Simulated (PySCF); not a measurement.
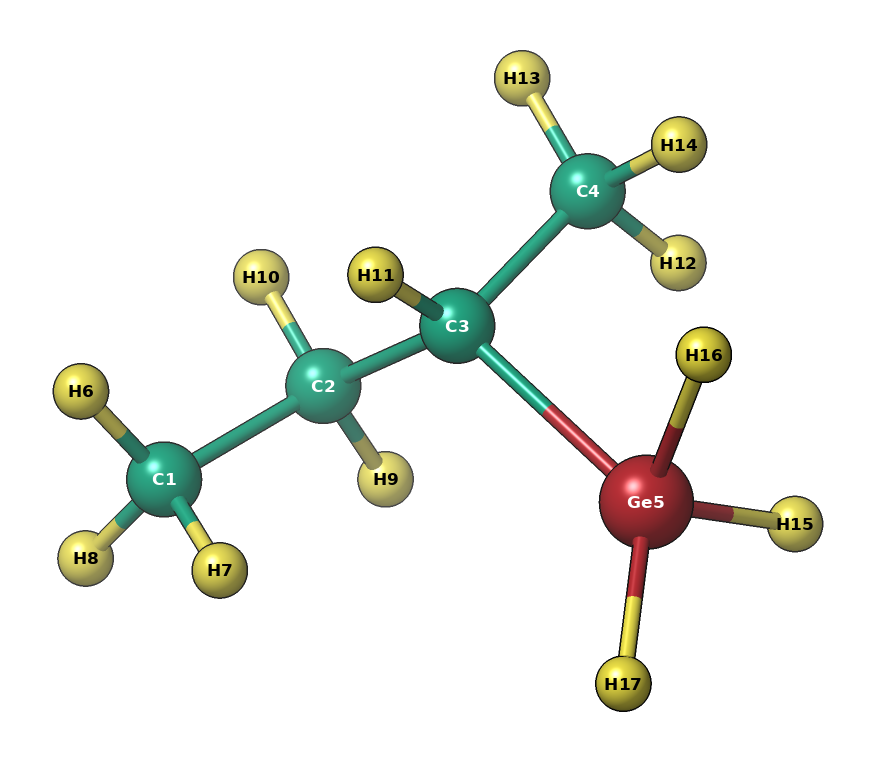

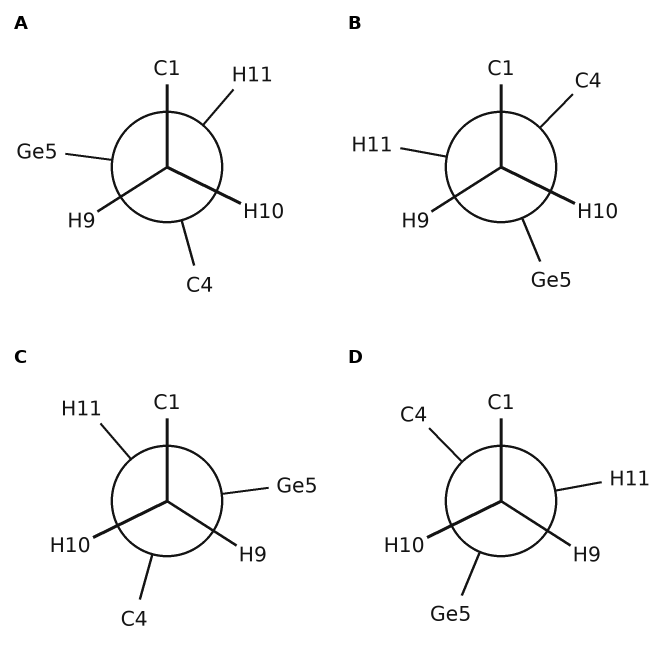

Atoms fade into the background with distance from the viewer. Bonds that would overlap in a projection are set slightly apart. Geometry: a frame of a GFN2-xTB molecular-dynamics simulation, not a minimum.

Q: Which Newman projection shows the view along C2–C3, with C2 in front?

A: C. The torsion angle C1–C2–C3–Ge5 is 83°, about perpendicular.

Time and hardware: the PBE0/pcSseg-1 NMR shielding run behind this (17 atoms in its input) took 55 s (wall time) on one thread (processor not recorded).
